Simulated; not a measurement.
# Atoms in SrLiH₃

SrLiH₃ (space group Pm3̄m, No. 221), with a = 3.752 Å. This is the relaxed structure, by PBEsol.

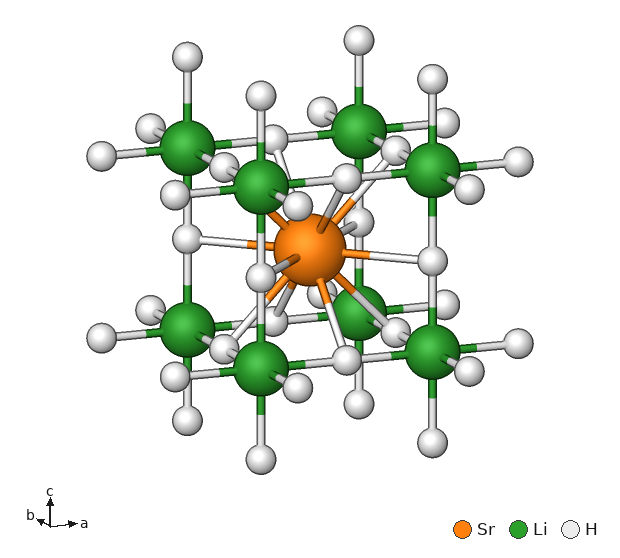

Atoms beyond the cell are drawn where they complete the neighbours of those inside.

## Questions

1. By how many H atoms is Sr surrounded, and in which shape?
2. How many H atoms surround each Li, and how are they arranged?

## Answers

1. Twelve H, at the corners of a regular cuboctahedron, 2.65 Å away.
2. Six H, at the corners of a regular octahedron, 1.88 Å away.

This arrangement was built for the calculation; it isn't taken from a measured crystal.

Run time: 0.79 s on 8 threads of Intel Xeon at 2.60GHz (Ice Lake), shared host (cell relaxation, PBEsol, SrLiH3, 5 atoms, k-mesh 6×6×6, cutoff 420 eV).
